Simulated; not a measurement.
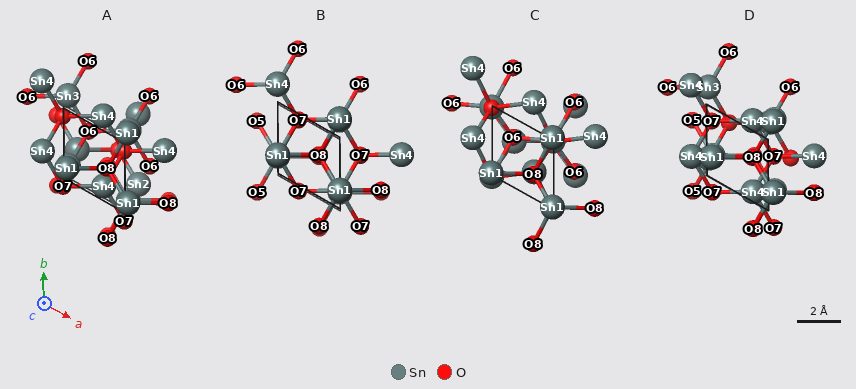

4 geometries from one relaxation of solid SnO (built on the 4H polytype type), in shuffled order. A ball-and-stick model of the cell of the calculation, seen along the c axis.

Case: shaken.

Level of theory: DFT, PBEsol, plane waves, PAW. (plane-wave cutoff 420 eV; k-point mesh 6 × 6 × 2; occupations fermi dirac; smearing width 0.05 eV; no spin polarisation; cell and atoms relaxed; force threshold 0.01 eV/Å; at most 120 steps)

**Put them in the order of the run, from the start to the converged end.**

C, A, D, B. They are steps 0, 5, 10, 24, at +85.0 meV per atom, +19.9 meV per atom, +4.5 meV per atom relative to the last. The atom that moves furthest relative to the cell is Sn4 (1.32 Å along [2 −1 0]). Largest moves by element: Sn 1.32 Å, O 1.21 Å. The drawn cell changes as follows: a 3.276 → 3.335 Å (+1.8 %), b 3.244 → 3.335 Å (+2.8 %), c 16.874 → 15.235 Å (−9.7 %), α 90.8° → 90.0°, β 89.5° → 90.0°, γ 119.1° → 120.0°; the volume changes by −6.3 %. Among the contacts that change: Sn4–O7 2.366 → 2.189 Å, Sn2–O5 2.020 → 2.190 Å, Sn3–O6 2.345 → 2.190 Å, Sn1–O8 2.069 → 2.190 Å. Among the angles between lasting bonds that change: O7–Sn4–O7 88.3° → 99.2°, Sn4–O7–Sn4 88.3° → 99.2°, Sn2–O5–Sn2 91.3° → 99.2°. Within 0.06 Å the space group is P1 at the start and P6_3mc at the end; at a tighter tolerance small leftover displacements or strains of the cell lower it. Over 20 accepted moves (24 points after the start) the energy falls by 85.0 meV per atom. Largest force component: 1.1 eV/Å at the start, 0.00065 eV/Å at the end. The pressure goes from 1.11 to −0.01 GPa. The line search rejected the trial step at point 14 of the run. At 3 points the geometry stayed and the basis and grid were re-selected for the new cell (energy shift of 1.0 meV per atom at most each time).

Limits of the set-up: layers or molecules are held without a dispersion correction, so their spacing is unreliable.

Timing: the PBEsol relaxation behind this (8 atoms in its input) needed 2.4 min of wall time on 4 threads of Arm Neoverse V2, with a peak memory of 0.59 GiB. The command was `dft run input.yaml --threads 4 --pin off --max-ram 4608MiB --backend cpu --events-out ev --progress --plain --runs-dir out`. The host was shared, and the program was a development build.
